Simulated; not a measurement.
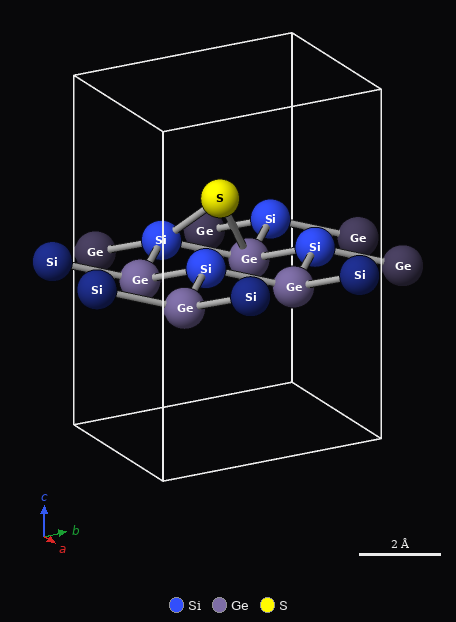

**Figure 1.** The starting structure (ball-and-stick view of the cell of the calculation, with the vacuum cut short, seen slightly off an axis; neighbours outside the cell are drawn fainter). An atom can appear more than once, as a periodic image.

## Geometry relaxation, with input and output: Ge4Si4S (part 1 of 3)

The run: geometry relaxation of Ge4Si4S (slab, 9 atoms in the cell). Method and program: DFT PBE+D3(BJ), scalar-relativistic, plane waves, PAW, PAW set soft_1, spin-polarised.

The input holds or restrains some coordinates. Forces given for the steps count only the free coordinates.

The program's output
```
Engine: dft, x86_64-unknown-linux-gnu
Pseudopotentials: kind: paw
Pseudopotential: Si, paw, valence charge 4, recommended cutoff 420 eV (normal), [file]
Pseudopotential: Ge, paw, valence charge 14, recommended cutoff 420 eV (normal), [file]
Pseudopotential: S, paw, valence charge 6, recommended cutoff 420 eV (normal), [file]
Functional definition: PBE
  parameter kappa = 0.804
  parameter beta = 0.06672455060314922
  exchange = pbe_x(kappa = kappa, mu = beta*pi^2/3)
  correlation = pbe_c(beta = beta)
Crystal: 9 atoms, lattice volume = 856.662 Å³
Basis set: ecut = 420 eV, 16715 PW (Γ), exchange–correlation on 108×108×216 points (8 copies of the dense FFT grid, shifted against one another)
Bands: 49, of which v1, the nominal top of the filled ones, is band 39 counted from 1 (38 counted from 0)
Symmetry: 1 space group operations
k-points: 20 of 36 (time reversal used)
Non-local potential: Si, projectors of the file, l = 0: 2, l = 1: 2, l = 2: 1
Non-local potential: Ge, projectors of the file, l = 0: 2, l = 1: 2, l = 2: 3, l = 3: 1
Non-local potential: S, projectors of the file, l = 0: 2, l = 1: 2, l = 2: 1
PAW form: soft (Blöchl's): semilocal exchange-correlation on the pseudo side does not see the compensation charge
PAW one-centre angular grid: Si, 110 points (default); XC on 64 Gauss nodes
PAW one-centre angular grid: Ge, 590 points (default); XC on 64 Gauss nodes
PAW one-centre angular grid: S, 110 points (default); XC on 64 Gauss nodes
Initial density: superposition of atomic densities (neutral atoms: chi_scale 0, normalization atom)
Starting moments: Σ|m| = 2 μB on 1 of 9 sites
Initial wavefunctions: pseudopotential atomic-orbital guess
Functional: x = pbe(κ = 0.804, μ = 0.2195149727645171), c = pbe(β = 0.06672455060314922)
SCF iter   1: F=—  HF=-20621.886728 eV  |F-HF|=—  |Δ(HF+E_count)|=         —  Δρ=1.37e-2 (↑1.11e-2 ↓1.37e-2)  dr2=3.74e0  dr2_m=5.46e-1  M=0.052 μB ∫|m|=0.574 μB  β_m=0.30  ethr=3.10e-3  p=-0.000 e·Å  D=-2.89e-7 V/Å  ΔV_dip=0.00 eV  dr2_dipole=1.82e-2  V_vac-E_F(+/−)=5.72/5.72 eV  ⟨swp⟩=13.8  Hψ=10824  notcnv=0
efield: sawtooth ramp at fractional position 0.7853 (placed from the atoms, in the widest stretch of the axis that holds none; the zero of the levels goes with the place), width 0.0400; the density the first Hamiltonian is built on has a dipole p = -0.000 e·Å; the dipole correction subtracts the counter field D = -2.89e-7 V/Å, which shifts the + side's vacuum level by +0.00 eV against the − side's; the planar-averaged density in the ramp window peaks in size at 1.3e-6 e/Å³
preconditioner: auto → Resta (q_TF=auto, 1.830 Å⁻¹)  ε∞=2.1  [insulator: Δε(μ)=0.099 eV  Ē_g=7.418 eV  σ=0.100 eV  W_gap=0.51  n_scr=92 (ndim 8)  ℏωp=7.6 eV  f_vac=0.665  D(μ)=1.20/eV (n_scr^D=2)  ε∞_Penn≈2.1  vacuum switching on, ρ_ref=4.0e-3 e/Å³]
spin=Collinear: Resta preconditioning applied to the charge; magnetization (m = ρ↑ − ρ↓) channel mixes plain (no charge-response kernel on spin).
SCF iter   2: F=—  HF=-20621.556743 eV  |F-HF|=—  |Δ(HF+E_count)|=   3.30e-1  Δρ=9.31e-3 (↑8.44e-3 ↓9.31e-3)  dr2=1.60e0  dr2_m=3.02e-1  M=0.047 μB ∫|m|=0.462 μB  β_m=0.30  ethr=3.10e-3  p=-0.070 e·Å  D=-1.48e-2 V/Å  ΔV_dip=0.24 eV  dr2_dipole=5.98e-4  V_vac-E_F(+/−)=5.48/5.24 eV  ⟨swp⟩=2.2  Hψ=2590  notcnv=0  defer=112  κ⁻¹=1.0e0(r=1)
preconditioner: auto → LDOS  [metal: Δε(μ)=0.097 eV  Ē_g=7.333 eV  σ=0.100 eV  W_gap=0.49  n_scr=92 (ndim 8)  ℏωp=7.6 eV  f_vac=0.668  D(μ)=1.13/eV (n_scr^D=2)]
spin=Collinear: LDOS preconditioning applied to the charge; magnetization (m = ρ↑ − ρ↓) channel mixes plain (no charge-response kernel on spin).
SCF iter   3: F=—  HF=-20621.342823 eV  |F-HF|=—  |Δ(HF+E_count)|=   2.14e-1  Δρ=5.52e-3 (↑5.52e-3 ↓4.81e-3)  dr2=1.85e-1  dr2_m=1.69e-1  M=0.040 μB ∫|m|=0.375 μB  β_m=0.30  ethr=2.05e-3  p=-0.084 e·Å  D=-1.77e-2 V/Å  ΔV_dip=0.29 eV  dr2_dipole=3.68e-4  V_vac-E_F(+/−)=4.94/4.66 eV  ⟨swp⟩=3.0  Hψ=2972  notcnv=0  defer=113  κ⁻¹=8.7e-2(r=2)
SCF iter   4: F=—  HF=-20621.409893 eV  |F-HF|=—  |Δ(HF+E_count)|=   6.71e-2  Δρ=3.84e-3 (↑3.84e-3 ↓3.52e-3)  dr2=3.31e-2  dr2_m=9.79e-2  M=0.025 μB ∫|m|=0.297 μB  β_m=0.30  ethr=2.38e-4  p=-0.096 e·Å  D=-2.03e-2 V/Å  ΔV_dip=0.33 eV  dr2_dipole=4.03e-5  V_vac-E_F(+/−)=4.82/4.49 eV  ⟨swp⟩=1.8  Hψ=2352  notcnv=0  defer=107  κ⁻¹=2.0e-2(r=3)
SCF iter   5: F=—  HF=-20621.460842 eV  |F-HF|=—  |Δ(HF+E_count)|=   5.09e-2  Δρ=2.74e-3 (↑2.74e-3 ↓2.67e-3)  dr2=3.05e-3  dr2_m=5.65e-2  M=0.017 μB ∫|m|=0.237 μB  β_m=0.30  ethr=4.25e-5  p=-0.114 e·Å  D=-2.41e-2 V/Å  ΔV_dip=0.39 eV  dr2_dipole=2.04e-6  V_vac-E_F(+/−)=4.77/4.38 eV  ⟨swp⟩=2.1  Hψ=2670  notcnv=0  defer=100  κ⁻¹=1.1e-3(r=4)
SCF iter   6: F=—  HF=-20621.490759 eV  |F-HF|=—  |Δ(HF+E_count)|=   2.99e-2  Δρ=2.06e-3 (↑2.02e-3 ↓2.06e-3)  dr2=5.10e-4  dr2_m=3.27e-2  M=0.012 μB ∫|m|=0.190 μB  β_m=0.30  ethr=3.91e-6  p=-0.118 e·Å  D=-2.49e-2 V/Å  ΔV_dip=0.40 eV  dr2_dipole=2.54e-6  V_vac-E_F(+/−)=4.77/4.37 eV  ⟨swp⟩=2.0  Hψ=2688  notcnv=0  defer=99  κ⁻¹=1.6e-4(r=5)
SCF iter   7: F=—  HF=-20621.507795 eV  |F-HF|=—  |Δ(HF+E_count)|=   1.70e-2  Δρ=1.56e-3 (↑1.56e-3 ↓1.56e-3)  dr2=8.81e-5  dr2_m=1.90e-2  M=0.008 μB ∫|m|=0.154 μB  β_m=0.31  ethr=6.53e-7  p=-0.120 e·Å  D=-2.52e-2 V/Å  ΔV_dip=0.41 eV  dr2_dipole=4.41e-7  V_vac-E_F(+/−)=4.76/4.35 eV  ⟨swp⟩=3.0  Hψ=2978  notcnv=0  defer=99
Mixer restart at iter 7: flushing history
spin-set hold released at iteration 7 (site moments contracting): the magnetisation degrees of freedom join the quasi-Newton model from the next iteration; the mixer history was flushed
SCF iter   8: F=—  HF=-20621.517848 eV  |F-HF|=—  |Δ(HF+E_count)|=   1.01e-2  Δρ=1.18e-3 (↑1.17e-3 ↓1.18e-3)  dr2=4.18e-5  dr2_m=1.09e-2  M=0.006 μB ∫|m|=0.124 μB  β_m=0.65  ethr=2.00e-8  p=-0.119 e·Å  D=-2.52e-2 V/Å  ΔV_dip=0.41 eV  dr2_dipole=8.61e-8  V_vac-E_F(+/−)=4.76/4.36 eV  ⟨swp⟩=31.3  Hψ=25871  notcnv=0
density mixer auto → msr1: a metal under ldos (density of states about μ 0.52 of a free-electron gas's, 92 screened modes)
SCF iter   9: F=—  HF=-20621.531732 eV  |F-HF|=—  |Δ(HF+E_count)|=   1.39e-2  Δρ=9.01e-5 (↑9.01e-5 ↓7.40e-5)  dr2=3.99e-5  dr2_m=5.12e-5  M=-0.000 μB ∫|m|=0.025 μB  β_m=0.78  ethr=5.36e-8  p=-0.121 e·Å  D=-2.55e-2 V/Å  ΔV_dip=0.41 eV  dr2_dipole=4.77e-6  V_vac-E_F(+/−)=4.76/4.35 eV  ⟨swp⟩=4.3  Hψ=5034  notcnv=0
SCF iter  10: F=—  HF=-20621.531861 eV  |F-HF|=—  |Δ(HF+E_count)|=   1.29e-4  Δρ=4.29e-5 (↑3.31e-5 ↓4.29e-5)  dr2=2.09e-5  dr2_m=1.05e-5  M=-0.000 μB ∫|m|=0.015 μB  β_m=0.84  ethr=5.12e-8  p=-0.119 e·Å  D=-2.52e-2 V/Å  ΔV_dip=0.41 eV  dr2_dipole=3.18e-6  V_vac-E_F(+/−)=4.76/4.36 eV  ⟨swp⟩=2.5  Hψ=3500  notcnv=0
SCF iter  11: F=—  HF=-20621.531889 eV  |F-HF|=—  |Δ(HF+E_count)|=   2.84e-5  Δρ=1.61e-5 (↑1.61e-5 ↓1.40e-5)  dr2=4.16e-6  dr2_m=1.59e-6  M=-0.000 μB ∫|m|=0.009 μB  β_m=0.85  ethr=2.00e-8  p=-0.120 e·Å  D=-2.54e-2 V/Å  ΔV_dip=0.41 eV  dr2_dipole=6.60e-7  V_vac-E_F(+/−)=4.76/4.35 eV  ⟨swp⟩=20.3  Hψ=20470  notcnv=0
SCF iter  12: F=—  HF=-20621.531894 eV  |F-HF|=—  |Δ(HF+E_count)|=   4.85e-6  Δρ=7.12e-6 (↑7.12e-6 ↓6.60e-6)  dr2=1.32e-6  dr2_m=2.93e-7  M=-0.000 μB ∫|m|=0.006 μB  β_m=0.75  ethr=5.33e-9  p=-0.120 e·Å  D=-2.53e-2 V/Å  ΔV_dip=0.41 eV  dr2_dipole=3.78e-8  V_vac-E_F(+/−)=4.76/4.35 eV  ⟨swp⟩=15.3  Hψ=17110  notcnv=0
SCF iter  13: F=—  HF=-20621.531895 eV  |F-HF|=—  |Δ(HF+E_count)|=   6.80e-7  Δρ=4.03e-6 (↑4.03e-6 ↓3.93e-6)  dr2=5.55e-8  dr2_m=1.21e-7  M=-0.000 μB ∫|m|=0.004 μB  β_m=0.88  ethr=1.70e-9  p=-0.120 e·Å  D=-2.53e-2 V/Å  ΔV_dip=0.41 eV  dr2_dipole=4.97e-12  V_vac-E_F(+/−)=4.76/4.35 eV  ⟨swp⟩=13.7  Hψ=16099  notcnv=0
SCF iter  14: F=—  HF=-20621.531896 eV  |F-HF|=—  |Δ(HF+E_count)|=   5.82e-7  Δρ=2.62e-6 (↑2.45e-6 ↓2.62e-6)  dr2=5.31e-8  dr2_m=4.67e-8  M=-0.000 μB ∫|m|=0.003 μB  β_m=0.94  ethr=7.12e-11  p=-0.120 e·Å  D=-2.53e-2 V/Å  ΔV_dip=0.41 eV  dr2_dipole=2.19e-10  V_vac-E_F(+/−)=4.76/4.35 eV  ⟨swp⟩=12.1  Hψ=14268  notcnv=0
SCF iter  15: F=-20621.531896 eV  HF=-20621.531896 eV  |F-HF|=1.97e-9  |Δ(HF+E_count)|=   3.29e-7  Δρ=1.34e-6 (↑1.34e-6 ↓1.10e-6)  dr2=3.14e-8  dr2_m=9.67e-9  M=-0.000 μB ∫|m|=0.001 μB  ethr=6.81e-11  p=-0.120 e·Å  D=-2.53e-2 V/Å  ΔV_dip=0.41 eV  dr2_dipole=7.47e-10  V_vac-E_F(+/−)=4.76/4.35 eV  ⟨swp⟩=12.8  Hψ=14616  notcnv=0
WARN: the starting moments were not kept: the SCF closed with an absolute magnetisation of 1.1e-3 μB, where they sum to 2 μB in size (1 site). That is at most 0.1 of that sum. Measured as dr2_m measures the in/out step, that magnetisation stands 4.7e-8 eV from none, at or under the dr2_threshold of 1.6e-5 eV: it is no larger than a step whose dr2_m would equal this threshold. The system may hold no moment; this SCF shows only that its start led to no more than that. To try another start: raise the starting moments (crystal.atoms[].spin, magnetization.per_species, magnetization.initial_magnetization, or on a non-collinear deck that types none of these the spinor_matrix: blocks that start its atoms; where the total moment is fixed, keep their sum and leave initial_magnetization as it is; typed ones take the place of any that the run laid by itself, positive ones on a crystal's lanthanoids without a Hubbard term where scf.initial_density.shell_occupations: [] is typed) or, if the notice of its spin-set hold's release reads "site moments contracting" or "site moments show no strong build", lengthen the hold (scf.mixing.spin_hold: { on: { confirm: 4 } }). Each may lead to a state that holds a moment. A second SCF, from the converged charge density, with the starting moments and any scf.initial_density.shell_occupations laid on it anew, would have followed, and was not run: the deck does not ask for one (magnetization.retry_lost_moments is false, the default). To let it run, set magnetization.retry_lost_moments: true and run the deck again, where that key's refused combinations let it; where memory then withholds it, that run's warning says so.
SCF 1 converged in 15 iterations: F = -20621.531896 eV  dr2 = 3.14e-8
  greatest PAW one-centre occupation: 0.998 electrons in one spin orbital (limit 2), on the Ge atom at site 5 (counted from 0), in its partial waves of l = 2
relax step   1: F+E_penalty+E_count = -20621.53189586 eV  Δ(F+E_penalty+E_count) = +0.000e0 eV  max|allowed force component| = 1.719e0 eV/Å  Δτ_max = 0.0000 Å  (15 SCF iters, dr2 threshold 1.56e-5 eV, accepted)
Initial density: handed on by an earlier stage of this run
Starting moments: Σ|m| = 2 μB on 1 of 9 sites; this step starts from the density that it was given
Initial wavefunctions: those handed on with the density
iter 1 solved again at ethr=6.48e-5 eV; its pass at ethr=3.10e-3 eV (dr2=5.05e-2 eV) is discarded
```

Run time: a run of the PBE+D3(BJ) relaxation behind this (9 atoms in its input) took 2.7 min (wall time) on 2 threads of AMD EPYC 9R45 (Zen 5), with a peak memory of 1.8 GiB. Launch command: `dft run input.yaml --threads 2 --pin off --max-ram 6144MiB --backend cpu --events-out ev --progress --plain --runs-dir out`. The host was shared, so the time is rough. The program was a development build.
